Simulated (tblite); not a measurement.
# Run report: GaN$_{2}$H$_{4}$F, frequency calculation

GaN$_{2}$H$_{4}$F, SMILES [NH2][Ga]([NH2])[F], computed with GFN1-xTB, R-SCC (tblite 0.8.0).

The geometry was optimised with GFN1-xTB.

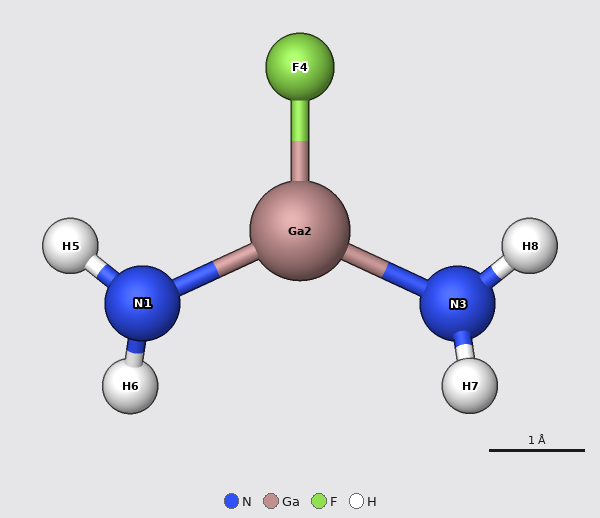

Figure 1. The structure (ball-and-stick view, seen on its broad side; atoms are numbered from 1 in the order of the input). Sticks mark near contacts. Bond lengths as drawn: F–Ga 1.73 Å, Ga–N 1.86 Å and H–N 1.01 Å.

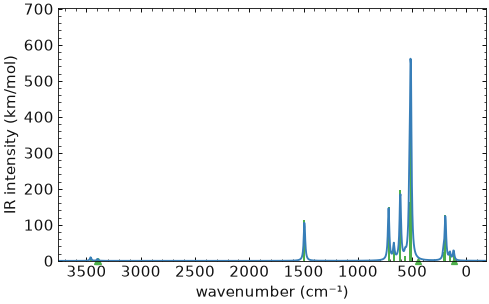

Figure 2. Harmonic infrared spectrum, unscaled: sticks (degenerate modes added up, dark ones marked on the axis) with a Lorentzian envelope of 16 cm⁻¹ full width, scaled to the tallest stick. 18 modes from 118 to 3462 cm⁻¹, none imaginary. The strongest line is at 513 cm⁻¹ (562 km/mol).

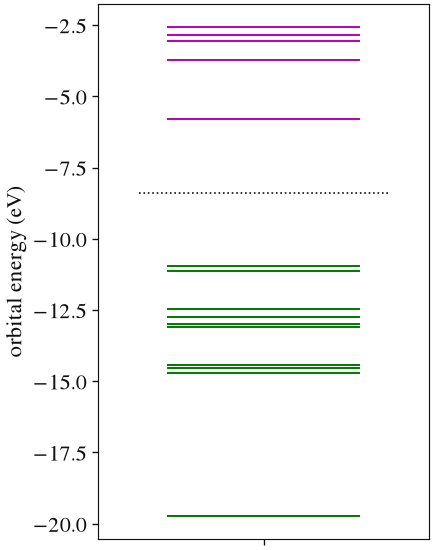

Figure 3. Orbital energies near the frontier; the dotted line parts filled from empty levels, and levels within 0.02 eV of each other stand side by side. Highest filled −10.96 eV, lowest empty −5.80 eV, 5.16 eV apart.

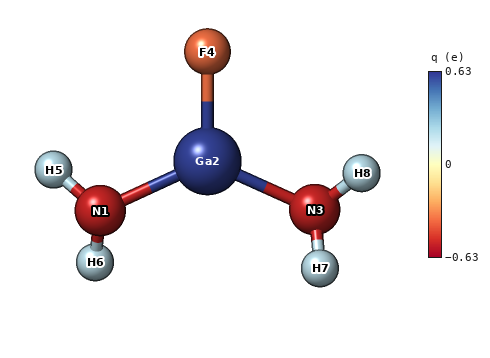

Figure 4. Mulliken charges, as the colour of each atom (ball-and-stick view, seen on its broad side; atoms are numbered from 1 in the order of the input). By element: N −0.52, Ga +0.60, F −0.37 and H +0.20 to +0.21 e.

These pictures come from the run below.

### The input (script.py)
```python
"""GFN1-xTB harmonic vibrations"""
import json
import numpy as np
from tblite.interface import Calculator
from tblite.interface import symbols_to_numbers
from ase.data import atomic_masses

symbols = list(map(str, np.loadtxt("start.xyz", skiprows=2, usecols=0, dtype=str, ndmin=1)))
numbers = np.array(symbols_to_numbers(symbols))
positions = np.loadtxt("start.xyz", skiprows=2, usecols=(1, 2, 3), ndmin=2) / 0.52917721

calc = Calculator("GFN1-xTB", numbers, positions, charge=0, uhf=0)
calc.set("verbosity", 0)
calc.set("accuracy", 0.01)
wfn = calc.singlepoint()
h = 0.005  # bohr
n = positions.size
H, D = np.zeros((n, n)), np.zeros((n, 3))
for a in range(n):
    g, d = [], []
    for sign in (1, -1):
        x = positions.ravel().copy()
        x[a] += sign * h
        calc.update(x.reshape(-1, 3))
        y = calc.singlepoint()
        g.append(y.get('gradient').ravel())
        d.append(y.get('dipole'))
    H[a], D[a] = (g[0] - g[1]) / (2 * h), (d[0] - d[1]) / (2 * h)
mass = np.repeat(atomic_masses[numbers], 3)
H = (H + H.T) / 2 / np.sqrt(np.outer(mass, mass))
# project out translations and rotations
com = positions - atomic_masses[numbers] @ positions / atomic_masses[numbers].sum()
T = [np.tile(v, len(numbers)) for v in np.eye(3)] + [np.cross(com, v).ravel() for v in np.eye(3)]
U, sv, _ = np.linalg.svd((np.array(T) * np.sqrt(mass)).T)
Q = U[:, (sv > 1e-3 * sv.max()).sum():]
w, V = np.linalg.eigh(Q.T @ H @ Q)
freq = np.sign(w) * np.sqrt(np.abs(w)) * 5140.487
inten = (((Q @ V).T / np.sqrt(mass)) @ D) ** 2
inten = inten.sum(axis=1) * 974.88
print(f"E = {wfn.get('energy'):.8f} Eh, max gradient {np.abs(wfn.get('gradient')).max():.2e} Eh/bohr")
print("mode   frequency/cm^-1   IR/(km/mol)")
for i, (v, s) in enumerate(zip(freq, inten), 1):
    print(f"{i:4d} {v:14.2f} {s:14.3f}")
zpe = freq[freq > 0].sum() / 2 / 219474.63
print(f"imaginary modes: {(freq < -10).sum()}, zero-point energy {zpe:.6f} Eh = {zpe * 2625.4996:.4f} kJ/mol")
out = {k: np.asarray(wfn.get(k)).tolist() for k in ("energy", "gradient", "charges", "dipole", "orbital-energies", "orbital-occupations")}
out.update(symbols=symbols, positions=(positions * 0.529177210903).tolist(), frequencies=freq.tolist(), intensities=inten.tolist(), zpe=zpe)
json.dump(out, open("results.json", "w"))
```

### File start.xyz
```
8

N     -0.520674     1.587278    -0.416366
Ga    -0.191131    -0.235215    -0.303555
N      0.827496    -1.209076     0.903615
F     -0.962492    -1.185511    -1.529216
H     -1.372956     1.809591    -0.915930
H     -0.562704     2.060670     0.478011
H      1.649321    -0.724332     1.243366
H      1.133160    -2.103396     0.540075
```

Run as:
```bash
python script.py
```

### Log
```
E = -15.07274164 Eh, max gradient 2.96e-05 Eh/bohr
mode   frequency/cm^-1   IR/(km/mol)
   1         117.57          2.669
   2         118.68         26.385
   3         152.86         21.367
   4         193.88        126.942
   5         210.07         23.617
   6         449.24          0.259
   7         513.04        561.578
   8         524.62        163.768
   9         564.19         13.172
  10         609.50        197.169
  11         669.06         43.432
  12         717.26        149.763
  13        1491.94          8.929
  14        1492.69        104.389
  15        3397.09          3.806
  16        3399.60          1.767
  17        3461.45          1.853
  18        3461.82          8.708
imaginary modes: 0, zero-point energy 0.049082 Eh = 128.8651 kJ/mol
```

### Key numbers

- outcome: converged
- total energy: −15.072742 hartree
- basis functions: 29
- largest force: 0.002 eV/Å
- HOMO: −10.96 eV
- LUMO: −5.80 eV
- zero-point energy: 0.049082 hartree
- dipole moment: 2.96 D
- wavenumbers, lowest and highest: 118 and 3462 cm⁻¹
- hardware: 1 thread of Intel Xeon @ 2.50GHz (Skylake/Cascade Lake), 189 GiB of memory available, shared host
- wall time: 0.81 s
- peak memory: 0.067 GiB
